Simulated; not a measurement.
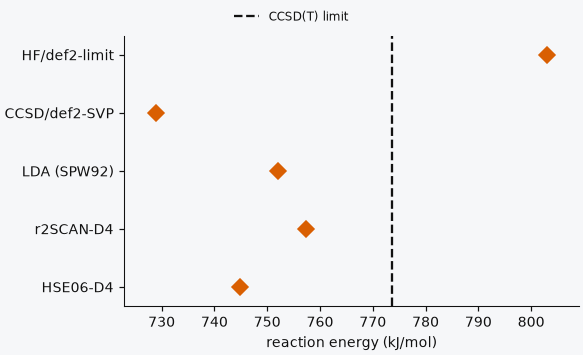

Electronic reaction energy of C₂H₆F₂Sn ([CH3][Sn]([CH3])([F])[F]) → F₂ (FF) + C₂H₆Sn ([CH3][Sn][CH3]) [singlet] (SMILES in brackets) at several levels (functionals in def2-TZVPP unless a basis is named), isolated molecules at PBE0-D4 triple-zeta geometries, minima by their frequencies, no zero-point or thermal terms. The line is frozen-core CCSD(T) at the basis limit (MP2 extrapolated from triple and quadruple zeta, plus CCSD(T) less MP2 in a smaller set). The distance of CCSD/def2-SVP to the limit includes basis error. Core potentials past Kr. The limit lies 26.1 kJ/mol from CCSD(T)/def2-TZVPP, so the line itself is uncertain by a part of that.

### Which level comes closest to the line (CCSD(T) limit), and which misses most?

Closest r2SCAN-D4 (757.4 kJ/mol), against 773.7 kJ/mol; farthest CCSD/def2-SVP (728.9 kJ/mol).

### Give the values.

| level | kJ/mol | less CCSD(T) limit |
| --- | --- | --- |
| HF/def2-limit | 803.0 | 29.4 |
| CCSD/def2-SVP | 728.9 | −44.8 |
| LDA (SPW92) | 752.1 | −21.6 |
| r2SCAN-D4 | 757.4 | −16.3 |
| HSE06-D4 | 744.8 | −28.9 |
| CCSD(T) limit | 773.7 | 0.0 |

Caveats: outer-core shells are correlated without core-valence functions, which makes the correlated values less sure; spin-orbit coupling is left out, and with Sn it can shift these values.
